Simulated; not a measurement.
# CuAs3 (built on the sites of a database entry of Sb3Au): following an unstable mode, part 2 of 2

Which phase does CuAs3 (built on the sites of a database entry of Sb3Au) fall into along its unstable mode, and how much energy does it gain?

DFT PBEsol, scalar-relativistic, plane waves, PAW.

So far, highest frequency on the path or at a solved wavevector (cm⁻¹): step 2 (phonons on a q mesh) 189. Also lowest frequency on the path (cm⁻¹): step 2 -119.

The structure was built from a prototype and need not be the compound's stable phase.

### Step 6. Relaxing from the distorted cell

Starting from the lowest point found, all atoms and the cell are let go, so that strain and other modes of the same symmetry can join in.

Input file input.yaml:

```yaml
crystal:
  lattice:
    - [-2.5894909673, 2.5894909673, 2.5894909673]
    - [2.5894909673, -2.5894909673, 2.5894909673]
    - [5.1789819346, 5.1789819346, 0.0]
  atoms:
    - { symbol: As, position: [0.7577235257, 0.2577235257, 0.25] }
    - { symbol: As, position: [0.2422764743, 0.7422764743, 0.75] }
    - { symbol: As, position: [0.2422764743, 0.7422764743, 0.25] }
    - { symbol: As, position: [0.7577235257, 0.2577235257, 0.75] }
    - { symbol: As, position: [0.5, 0.5, 0.0] }
    - { symbol: As, position: [0.0, 0.0, 0.5] }
    - { symbol: Cu, position: [0.5, 0.5, 0.5] }
    - { symbol: Cu, position: [0.0, 0.0, 0.0] }
kpoints:
  mp_grid: { grid: [8, 8, 4] }
hamiltonian:
  xc: pbesol
scf:
  occupations: { method: methfessel_paxton, width: 0.15 }
output:
  forces: true
  stress: true
  eigenvalues: true
relax:
  adjacent_minimum: "off"
  f_tol: 0.002
  max_steps: 120
  cell: { stress_tol: 0.03 }
```

Launch:

```
dft run input.yaml --threads 8 --pin off --max-ram 14336MiB --backend cpu --events-out ev --progress --plain --runs-dir out
```

Numbers of over 12 decimals in the logs are rounded to 6 here.

Log:

```text
[...]
Crystal: 8 atoms, lattice volume = 138.910 Å³
Basis set: ecut = 420 eV, 2761 PW (Γ), exchange–correlation on 60×60×100 points (8 copies of the dense FFT grid, shifted against one another)
Bands: 77, of which v1, the nominal top of the filled ones, is band 64 counted from 1 (63 counted from 0)
Symmetry: 8 space group operations
[...]
k-points: 63 of 256
[...]
SCF iter   1: F=—  HF=-42054.489035 eV  |F-HF|=—  |Δ(HF+E_count)|=         —  Δρ=6.58e-3  dr2=3.39e-2  ethr=1.77e-3  ⟨swp⟩=5.1  Hψ=15469  notcnv=0  defer=23
[...]
SCF iter   8: F=-42054.482189 eV  HF=-42054.482189 eV  |F-HF|=1.96e-9  |Δ(HF+E_count)|=   5.08e-8  S|Δr|=    0.00e0  Δρ=1.97e-6  dr2=6.93e-9  ethr=7.81e-11  ⟨swp⟩=8.3  Hψ=21141  notcnv=0
SCF 1 converged in 8 iterations: F = -42054.482189 eV  dr2 = 6.93e-9
[...]
relax step   1: F+E_penalty+E_count = -42054.48218891 eV  Δ(F+E_penalty+E_count) = +0.000e0 eV  max|allowed force component| = 1.880e-2 eV/Å  Δτ_max = 0.0000 Å  P = +0.107 GPa  Ω = 138.910 Å³  (8 SCF iters, dr2 threshold 1.00e-7 eV, accepted)
Crystal: 8 atoms, lattice volume = 139.097 Å³
[...]
SCF iter   5: F=-42054.482482 eV  HF=-42054.482482 eV  |F-HF|=2.59e-8  |Δ(HF+E_count)|=   3.07e-8  S|Δr|=    0.00e0  Δρ=2.84e-6  dr2=1.21e-8  ethr=1.93e-10  ⟨swp⟩=4.5  Hψ=17612  notcnv=0
SCF 2 converged in 5 iterations: F = -42054.482482 eV  dr2 = 1.21e-8
relax step   2: F+E_penalty+E_count = -42054.48248166 eV  Δ(F+E_penalty+E_count) = -2.928e-4 eV  max|allowed force component| = 1.949e-2 eV/Å  Δτ_max = 0.0016 Å  P = -0.015 GPa  Ω = 139.097 Å³  energy of the carried Pulay correction = -4.641e-5 eV  (5 SCF iters, dr2 threshold 2.46e-7 eV, accepted)
Crystal: 8 atoms, lattice volume = 139.133 Å³
[...]
SCF iter   6: F=-42054.482712 eV  HF=-42054.482712 eV  |F-HF|=1.35e-8  |Δ(HF+E_count)|=   4.35e-9  S|Δr|=    0.00e0  Δρ=3.24e-6  dr2=1.05e-8  ethr=1.85e-11  ⟨swp⟩=4.0  Hψ=16880  notcnv=0
SCF 3 converged in 6 iterations: F = -42054.482712 eV  dr2 = 1.05e-8
relax step   3: F+E_penalty+E_count = -42054.48271172 eV  Δ(F+E_penalty+E_count) = -2.301e-4 eV  max|allowed force component| = 3.360e-4 eV/Å  Δτ_max = 0.0052 Å  P = +0.015 GPa  Ω = 139.133 Å³  energy of the carried Pulay correction = -5.526e-5 eV  (6 SCF iters, dr2 threshold 2.37e-8 eV, accepted)
[...]
SCF iter   6: F=-42054.482756 eV  HF=-42054.482756 eV  |F-HF|=1.46e-11  |Δ(HF+E_count)|=  2.91e-11  S|Δr|=    0.00e0  Δρ=4.69e-8  dr2=3.16e-12  ethr=1.00e-12  ⟨swp⟩=5.0  Hψ=20780  notcnv=0
SCF 4 converged in 6 iterations: F = -42054.482756 eV  dr2 = 3.16e-12
[...]
relax step   4: F+E_penalty+E_count = -42054.48275638 eV  Δ(F+E_penalty+E_count) = -4.467e-5 eV  max|allowed force component| = 3.302e-4 eV/Å  Δτ_max = 0.0000 Å  P = +0.016 GPa  Ω = 139.133 Å³  stress off target by 2.70e-2 GPa  SCF on the basis re-selected at this cell (its energy is not comparable with the rows above)  (6 SCF iters)
basis re-selected at this cell: Δ(F+E_penalty+E_count) = -4.467e-5 eV, ΔP = +0.000 GPa vs the last step (what re-selecting the basis moved, of the pressure what is left beyond the Pulay correction that the steps carried, after the strain that the cell walked since its last selection, with what the two solves' SCF thresholds leave and, on support functions, any second-order correction that the steps lacked; it is no m [...]
SCF converged after 6 iterations
[...]
Free energy (F): -42054.482756 eV
[...]
Internal energy: -42054.485654 eV  (E = F + TS)
E sigma→0 (E₀):  -42054.483481 eV
Entropy (-TS):   0.002898 eV (0.362 meV/atom)
Fermi energy:    12.625314 eV
[...]
--- Forces (eV/Å), atoms counted from 1 ---
  atom   1  As     0.00000000    -0.00000000     0.00033018
  atom   2  As     0.00000000    -0.00000000    -0.00033018
  atom   3  As    -0.00000000     0.00000000    -0.00033018
  atom   4  As     0.00000000     0.00000000     0.00033018
  atom   5  As     0.00000000     0.00000000     0.00000000
  atom   6  As     0.00000000     0.00000000     0.00000000
  atom   7  Cu     0.00000000     0.00000000     0.00000000
  atom   8  Cu     0.00000000     0.00000000    -0.00000000
  max |Σ_I F_I| component: 4.34e-19 eV/Å
--- Stress (GPa, compression-positive) ---
        0.025116       0.001873       0.000000
        0.001873       0.025116       0.000000
       -0.000000       0.000000      -0.003691
  P = ⅓ Tr σ = 0.0155 GPa (0.155 kbar)
--- Band table (eV; the first three rows and the last of 63) ---
  k-point 0: bands = [... 60 lower, 10.7915, 10.8108, 10.8292, 11.9906, 12.6282, 12.8335, 13.5405, 14.0493, ... 9 higher]
  k-point 1: bands = [... 60 lower, 10.4858, 10.6304, 10.8598, 11.5386, 11.8339, 13.9432, 14.3284, 14.6475, ... 9 higher]
  k-point 2: bands = [... 60 lower, 10.3547, 10.3547, 10.8005, 10.8005, 12.8024, 12.8024, 15.5880, 15.5880, ... 9 higher]
  k-point 62: bands = [... 60 lower, 10.6545, 10.6545, 11.5503, 11.5503, 13.7015, 13.7015, 17.0996, 17.0996, ... 9 higher]
--- Relaxed structure (3 steps of the walk, 3 accepted, 1 SCFs on fresh bases) ---
  F+E_penalty+E_count = -42054.48275638 eV   max|allowed force component| = 3.302e-4 eV/Å   (the final SCF, on the basis selected at the relaxed cell)
  cell:  # Å, volume = 139.1327 Å³
    - [-2.586329, 2.586329, 2.595468]
    - [2.586329, -2.586329, 2.595468]
    - [5.181671, 5.181671, 0.0]
  atoms:
    - { symbol: As, position: [0.759030, 0.259030, 0.25] }
    - { symbol: As, position: [0.240970, 0.740970, 0.750000] }
    - { symbol: As, position: [0.240970, 0.740970, 0.25] }
    - { symbol: As, position: [0.759030, 0.259030, 0.750000] }
    - { symbol: As, position: [0.500000, 0.500000, 0] }
    - { symbol: As, position: [0, 0, 0.5] }
    - { symbol: Cu, position: [0.500000, 0.500000, 0.5] }
    - { symbol: Cu, position: [0, 0, 0] }
```

It took 21 s on 8 threads of Arm Neoverse V2, shared host; peak memory 1.1 GiB.

Relaxation path:

| step | energy less that of the first step (eV) | largest force component (eV/Å) | pressure (GPa) | volume (Å³) |
| --- | --- | --- | --- | --- |
| 1 | 0.0000 | 0.0188 | 0.11 | 138.91 |
| 2 | -0.0003 | 0.0195 | -0.01 | 139.10 |
| 3 | -0.0005 | 0.0003 | 0.02 | 139.13 |
| 4* | -0.0006 | 0.0003 | 0.02 | 139.13 |

Relaxation steps marked * repeat the geometry before them on a plane-wave basis chosen anew for their cell, so energy and pressure can jump there.

Forces are held to the 8 operations that the run works with; a distortion that breaks them can't arise in this run.

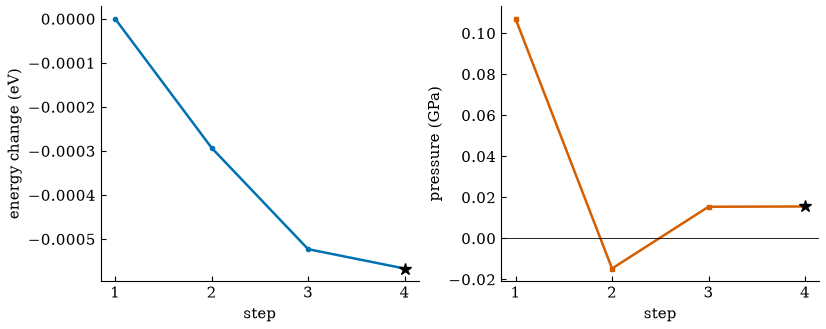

Energy and pressure along the relaxation. Stars mark steps on a basis chosen anew.

| conventional cell, symmetrised | before | after | change |
| --- | --- | --- | --- |
| a (Å) | 5.179 | 5.191 | +0.2 % |
| b (Å) | 7.324 | 7.315 | -0.1 % |
| c (Å) | 7.324 | 7.328 | +0.1 % |
| volume (Å³/atom) | 17.36 | 17.39 | +0.2 % |

This step gave:

```
pressure        : 0.01551 GPa
volume per atom : 17.39 Å³
```

The distorted start has space group Cccm; the relaxation ends in Cccm.

### Step 7. The new phase in its own primitive cell

The relaxed structure is symmetrised, reduced to its primitive cell and relaxed tightly, as its phonons need.

input.yaml, the sections that differ from step 6:

```yaml
crystal:
  lattice:
    - [2.5954679507, -3.6576217801, 0.0]
    - [2.5954679507, 3.6576217801, 0.0]
    - [0.0, 0.0, 7.3279888778]
  atoms:
    - { symbol: As, position: [0.2590302462, 0.2590302462, 0.75] }
    - { symbol: As, position: [0.7409697538, 0.7409697538, 0.25] }
    - { symbol: As, position: [0.7409697538, 0.7409697538, 0.75] }
    - { symbol: As, position: [0.2590302462, 0.2590302462, 0.25] }
    - { symbol: As, position: [0.5, 0.0, 0.0] }
    - { symbol: As, position: [0.0, 0.5, 0.5] }
    - { symbol: Cu, position: [0.5, 0.0, 0.5] }
    - { symbol: Cu, position: [0.0, 0.5, 0.0] }
relax:
  adjacent_minimum: "off"
  f_tol: 0.001
  max_steps: 60
  cell: { stress_tol: 0.01 }
# kpoints, hamiltonian, scf, output: as in step 6
```

Log:

```text
[...]
Crystal: 8 atoms, lattice volume = 139.133 Å³
Basis set: ecut = 420 eV, 2761 PW (Γ), exchange–correlation on 60×60×100 points (8 copies of the dense FFT grid, shifted against one another)
Bands: 77, of which v1, the nominal top of the filled ones, is band 64 counted from 1 (63 counted from 0)
Symmetry: 8 space group operations
[...]
k-points: 63 of 256
[...]
atoms:
    - { symbol: As, position: [0.259032, 0.259032, 0.750000] }
    - { symbol: As, position: [0.740968, 0.740968, 0.25] }
    - { symbol: As, position: [0.740968, 0.740968, 0.750000] }
    - { symbol: As, position: [0.259032, 0.259032, 0.25] }
    - { symbol: As, position: [0.5, 5.551115123125783e-17, 0.0] }
    - { symbol: As, position: [5.551115123125783e-17, 0.5, 0.5] }
    - { symbol: Cu, position: [0.5, 5.551115123125783e-17, 0.5] }
    - { symbol: Cu, position: [5.551115123125783e-17, 0.5, 0.0] }
[key lines of the parts left out:]
SCF converged after 6 iterations
Free energy (F): -42054.482760 eV
Fermi energy:    12.622043 eV
P = ⅓ Tr σ = -0.0012 GPa (-0.012 kbar)
```

Run time: 16 s. Hardware: 8 threads; peak memory 1 GiB; 2 min of CPU time.

Little changed from the start: no atom moved by 0.005 Å and no cell edge by 0.1 %.

This step gave:

```yaml
pressure: -0.001199 GPa
```

The largest force component left is 0.34 meV/Å and the pressure is -0.001 GPa, within the tolerances set. The cell now holds 17.39 Å³/atom.

### Step 8. Modes of the new phase, k-mesh 8×8×4

A relaxed structure may still be a saddle point, so its zone-centre modes are computed. No field response is asked, since the mesh shows no gap.

Input file input.yaml:

```yaml
crystal:
  lattice:
    - [2.5954359101, -3.6578381375, 0.0]
    - [2.5954359101, 3.6578381375, 0.0]
    - [0.0, 0.0, 7.3289199616]
  atoms:
    - { symbol: As, position: [0.2590320049, 0.2590320049, 0.75] }
    - { symbol: As, position: [0.7409679951, 0.7409679951, 0.25] }
    - { symbol: As, position: [0.7409679951, 0.7409679951, 0.75] }
    - { symbol: As, position: [0.2590320049, 0.2590320049, 0.25] }
    - { symbol: As, position: [0.5, 0.0, 0.0] }
    - { symbol: As, position: [0.0, 0.5, 0.5] }
    - { symbol: Cu, position: [0.5, 0.0, 0.5] }
    - { symbol: Cu, position: [0.0, 0.5, 0.0] }
kpoints:
  mp_grid: { grid: [8, 8, 4] }
hamiltonian:
  xc: pbesol
scf:
  occupations: { method: methfessel_paxton, width: 0.15 }
output:
  eigenvalues: true
phonons:
  method: dfpt
```

Log:

```text
[...]
Crystal: 8 atoms, lattice volume = 139.157 Å³
Basis set: ecut = 420 eV, 2761 PW (Γ), exchange–correlation on 60×60×100 points (8 copies of the dense FFT grid, shifted against one another)
Bands: 77, of which v1, the nominal top of the filled ones, is band 64 counted from 1 (63 counted from 0)
Symmetry: 8 space group operations
k-points: 132 of 256 (irreducible under 1 space group operation, time reversal used)
[...]
SCF iter   1: F=—  HF=-42054.489691 eV  |F-HF|=—  |Δ(HF+E_count)|=         —  Δρ=6.65e-3  dr2=3.46e-2  ethr=1.77e-3  ⟨swp⟩=5.1  Hψ=32497  notcnv=0  defer=38
[...]
SCF iter  12: F=-42054.482760 eV  HF=-42054.482760 eV  |F-HF|=7.28e-12  |Δ(HF+E_count)|=  7.28e-12  S|Δr|=    0.00e0  Δρ=5.04e-8  dr2=4.78e-12  ethr=1.00e-12  ⟨swp⟩=9.3  Hψ=51622  notcnv=0
SCF 1 converged in 12 iterations: F = -42054.482760 eV  dr2 = 4.78e-12
[...]
DFPT response loops at Γ: preconditioner auto → Kerker (q_TF=auto, 2.691 Å⁻¹) (partly filled bands, converged f_vac=0.000); β = 1.00, the filter's whole step (`scf.mixing.beta` (0.50) is not read by the response loops under this deck's `scf.mixing.preconditioner`; to damp them name `kerker` or `kerker_dos`, under which they read `scf.mixing.beta`, and type it under 1.00, their step now; both keys bind the ground state too); Broyden in place of MSR1
SCF converged after 12 iterations
[...]
Free energy (F): -42054.482760 eV
[...]
Internal energy: -42054.485680 eV  (E = F + TS)
E sigma→0 (E₀):  -42054.483490 eV
Entropy (-TS):   0.002921 eV (0.365 meV/atom)
Fermi energy:    12.622042 eV
Step filling:    the computed levels leave a gap of 0.0000 eV = 0.0 smearing widths at the electron count; against every level under it full and every level over it empty, smearing changes F+E_penalty+E_count by +0.620 meV and its σ→0 estimate by -0.110 meV
[...]
--- Band table (eV; the first three rows and the last of 132) ---
  k-point 0: bands = [... 60 lower, 10.7887, 10.8079, 10.8269, 11.9873, 12.6247, 12.8301, 13.5370, 14.0452, ... 9 higher]
  k-point 1: bands = [... 60 lower, 10.4830, 10.6277, 10.8570, 11.5360, 11.8304, 13.9393, 14.3249, 14.6441, ... 9 higher]
  k-point 2: bands = [... 60 lower, 10.3521, 10.3521, 10.7973, 10.7973, 12.7992, 12.7992, 15.5846, 15.5846, ... 9 higher]
  k-point 131: bands = [... 60 lower, 10.6519, 10.6519, 11.5468, 11.5468, 13.6988, 13.6988, 17.0947, 17.0947, ... 9 higher]
--- Phonons (Γ-DFPT): 9 representative perturbations + reference, on 132 of 256 k-points (Σ response iterations 33) ---
  k mesh reduced under 1 symmetry operation, with k and −k counted as one. Each operation leaves every solved perturbation unchanged. A smaller set is not used because it would not reduce the number of displacements times k-points to solve
  ASR residual: 7.643e-5 → 0.000e0 eV/Å²; symmetrization residual: 5.766e-5 eV/Å²
  ASR residual per site (eV/Å²): 5.12e-5 5.12e-5 5.12e-5 5.12e-5 7.64e-5 7.64e-5 5.34e-5 5.34e-5
  Γ frequencies (cm⁻¹): -62.32 -51.55 -37.87 0.00 0.00 0.00 63.76 81.70 84.69 85.75 86.27 86.33 102.96 129.23 130.74 133.30 141.26 144.01 144.19 145.44 156.95 176.86 178.42 182.19
  non-analytic LO–TO correction: not included (Born effective charges unavailable; polar crystals: no LO–TO splitting at Γ)
```

Run time: 4.4 min. Hardware: 8 threads; peak memory 4.4 GiB.

Numbers from this step:

```
sum-rule residual before enforcement                    : 7.64e-5 eV/Å²
point group                                             : mmm
highest optical mode at the zone centre (no LO-TO term) : 182.2 cm⁻¹
lowest optical zone-centre mode                         : -62.32 cm⁻¹
```

Patterns of degenerate modes are one choice out of their space. Modes at Γ, with each element's share of the kinetic energy (negative means imaginary):

| mode | frequency (cm⁻¹) | symmetry | As % | Cu % |
| --- | --- | --- | --- | --- |
| 1 | -62.3 | B2u | 100 | 0 |
| 2 | -51.5 | B1u | 100 | 0 |
| 3 | -37.9 | B2g | 100 | 0 |
| 4 | 0.0 | acoustic | 78 | 22 |
| 5 | 0.0 | acoustic | 78 | 22 |
| 6 | 0.0 | acoustic | 78 | 22 |
| 7 | 63.8 | B3g | 100 | 0 |
| 8 | 81.7 | B2u | 75 | 25 |
| 9 | 84.7 | B2u | 82 | 18 |
| 10 | 85.8 | B3u | 91 | 9 |
| 11 | 86.3 | not assigned | 90 | 10 |
| 12 | 86.3 | not assigned | 100 | 0 |
| 13 | 103.0 | Au | 100 | 0 |
| 14 | 129.2 | B3u | 7 | 93 |
| 15 | 130.7 | Au | 3 | 97 |
| 16 | 133.3 | Ag | 100 | 0 |
| 17 | 141.3 | B2u | 32 | 68 |
| 18 | 144.0 | B1u | 32 | 68 |
| 19 | 144.2 | B3u | 30 | 70 |
| 20 | 145.4 | B2u | 33 | 67 |
| 21 | 156.9 | B2g | 100 | 0 |
| 22 | 176.9 | Au | 98 | 2 |
| 23 | 178.4 | B1g | 100 | 0 |
| 24 | 182.2 | B3u | 94 | 6 |

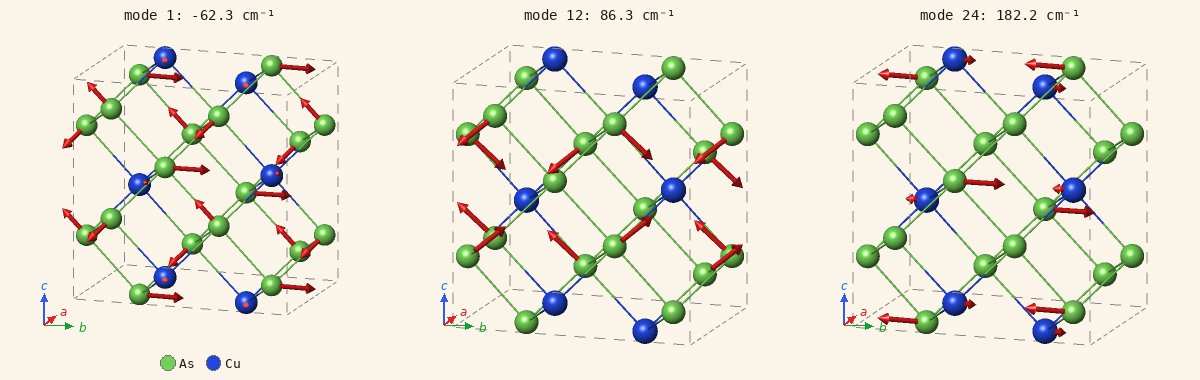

Displacement patterns of modes 1, 12 and 24 at Γ; arrows are exaggerated. Some periodic images of atoms are drawn too.

Before it was imposed, the acoustic sum rule was missed by 7.6e-5 eV/Å². Small misses are needed for a sound result but don't prove that mesh and cutoff are converged. The lowest optical mode is imaginary, 62.3i cm⁻¹, so the energy falls along it.

### Step 9. Results

```yaml
unstable_mode_of_the_parent: q = (0, 0, -0.5), 119i cm⁻¹
depth_at_the_lowest_point_sampled: 1.11 meV/atom
largest_atomic_shift_at_that_point: 0.04 Å
space_group_reached_within_0p01_a: Cccm
energy_gained_over_the_parent_first_relaxation_on_the_mesh_of_the_frozen_mode: 1.19 meV/atom
volume_per_atom_phase_reached: 17.4 Å³
lowest_optical_zone_centre_mode_phase_reached: -62.3 cm⁻¹
highest_optical_mode_at_the_zone_centre_no_lo_to_term_phase_reached: 182 cm⁻¹
```

In words: Along this mode the structure falls into Cccm, 1.19 meV/atom below the parent. At the parent's cell the well is 1.114 meV/atom deep on the steps tried, with its lowest point at a shift of 0.04 Å. Relaxing atoms and cell changes the gain by +0.07 meV/atom against the lowest step (energies at zero smearing). The new phase still has an imaginary mode at the zone centre of its cell, so it is a saddle point on the way to a lower structure. Of the 4 patterns followed to their end from this parent, this one ends 0.422 meV/atom above the lowest, Fmm2. Another end point lies within 1 meV/atom; how such a difference moves with mesh and cutoff was not tested. Each path keeps the symmetry of its pattern, so a lower phase may lie along a pattern not tried. The q mesh stands for a supercell only 9.0 Å across, so branches between the solved wavevectors are rough. With no gap, or one that is small against the smearing, the frequencies hang on the k mesh and the smearing, most of all near Kohn anomalies. The starting cell was built on a prototype and not taken from a measurement, so the phase need not exist.

[Logs are printed without paths, hosts, clocks, repeated set-up lines and the standing remarks that a program may print on its own settings, such as how far it seeks lower states.]

[Hosts, paths, dates, database ids (printed as entryN), source tags and the programs' standing remarks are cut or masked in the printed files.]
